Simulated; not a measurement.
# CH2AlNO2: single point in a Gaussian basis from a Python script

Aim: a single point in a Gaussian basis, for CH2AlNO2, run from a script. SMILES: O[C]1=[N][Al]1[OH].

Program: the Python package of the program. Level of theory: B3LYP/def2-SVP. These are calculated values, not measurements.

## (1) The structure

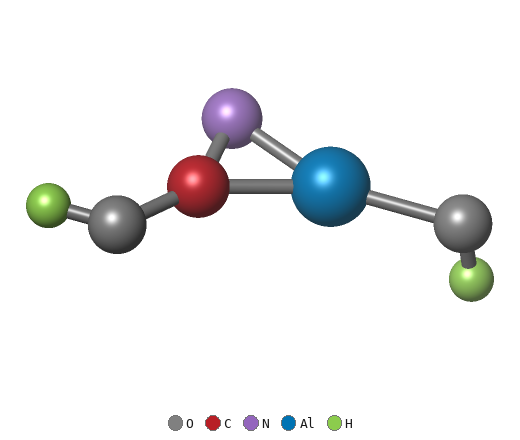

The structure that the script starts from, seen from a chosen angle (oxygen grey, carbon red, nitrogen purple, aluminium blue, hydrogen green).

The script holds or builds the structure itself.

## (2) The script

File ch2alno2.py:

```python
"""Single point of CH2AlNO2 in a Gaussian basis."""

import dft as az
import numpy as np
import pandas as pd

system = (
    az.Crystal.molecule()
    .atom("O", (-0.7842, -0.5019, 1.9304))
    .atom("C", (-0.0308, -0.5019, 0.7882))
    .atom("N", (1.0936, -0.9784, 0.1606))
    .atom("Al", (0.2572, 0.078, -0.8847))
    .atom("O", (-0.184, 0.9518, -2.459))
    .atom("H", (-0.5693, -0.958, 2.7466))
    .atom("H", (0.2786, 1.8425, -2.3278))
)

base = (
    system.calculation()
    .basis(gaussian="def2-SVP")
    .functional("b3lyp")
    .forces()
)
print(base.to_yaml())
done = base.run()
report = done.report

for key in ("converged", "free_energy_ev", "reference_energy_ev", "n_frozen", "n_occupied", "n_virtual"):
    print(f"{key:22s} {report[key]}")

field = report["mean_field"]
print("<S^2> =", round(abs(field["state"]["spin_squared"]), 4), " relativity:", field["relativity"])
print("passes:", field["passes"])
if "symmetry" in field:
    print("occupied orbitals by irrep:", field["symmetry"]["occupied"])

symbols = [site.symbol for site in system.cartesian_sites]
forces = np.array(report["forces_ev_ang"])
print("largest force", round(float(np.linalg.norm(forces, axis=1).max()), 4), "eV/A, rms", round(float(np.sqrt((forces ** 2).mean())), 4))

charges = report["charge_distribution"]
table = pd.DataFrame({"atom": symbols, "mulliken": charges["mulliken_charges_e"], "lowdin": charges["lowdin_charges_e"]})
print(table.round(3).to_string())
print("dipole (e A):", np.round(charges["dipole_moment_e_ang"], 4) + 0.0)
```

## (3) Running it

Run with:

```console
python ch2alno2.py
```

What it wrote:

```text
crystal:
  periodic: [false, false, false]
  atoms:
    - { symbol: O, position_ang: [-0.7842, -0.5019, 1.9304] }
    - { symbol: C, position_ang: [-0.0308, -0.5019, 0.7882] }
    - { symbol: "N", position_ang: [1.0936, -0.9784, 0.1606] }
    - { symbol: Al, position_ang: [0.2572, 0.078, -0.8847] }
    - { symbol: O, position_ang: [-0.184, 0.9518, -2.459] }
    - { symbol: H, position_ang: [-0.5693, -0.958, 2.7466] }
    - { symbol: H, position_ang: [0.2786, 1.8425, -2.3278] }
basis:
  gaussian:
    orbitals: def2-SVP
hamiltonian:
  xc: b3lyp
output:
  forces: true

converged              True
free_energy_ev         -13242.172070387296
reference_energy_ev    -13242.172070387296
n_frozen               0
n_occupied             [22, 22]
n_virtual              [62, 62]
<S^2> = 0.0  relativity: none
passes: {'evaluations': 17, 'products': 13}
occupied orbitals by irrep: [{'A': 22}, {'A': 22}]
largest force 5.975 eV/A, rms 1.9153
  atom  mulliken  lowdin
0    O    -0.190   0.159
1    C     0.103  -0.136
2    N    -0.306   0.006
3   Al     0.512   0.035
4    O    -0.467  -0.072
5    H     0.165  -0.010
6    H     0.183   0.018
dipole (e A): [0.084  0.2872 0.1993]
```

Run time: 3.9 s. Hardware: 1 thread of Arm Neoverse V1, shared host; peak memory 0.26 GiB.

Lines on the test bed's own set-up are left out of the output.

## (4) What the engine kept of the run

The report of the run holds:

| item | value |
| --- | --- |
| SCF cycles in all | 19 |
| orbitals | 84 |
| total energy (eV) | -13242.17207 |

## (5) What came out

| quantity | value |
| --- | --- |
| total energy | -13242.1721 eV |
| largest force | 5.975 eV/Å |
| dipole moment | 1.73 D |

Forces reach 5.98 eV/Å, so the atoms aren't at rest. Caveats:
- The geometry is a force-field or estimated start, not a minimum of this method, and the basis set is short of its limit.
- The Löwdin charges here are taken after orthogonalising the functions within each atom; they differ from plain Löwdin charges, and their signs can be unphysical.
- b3lyp holds the VWN-RPA fit, as in Gaussian; the form of ORCA and Turbomole is b3lyp5.
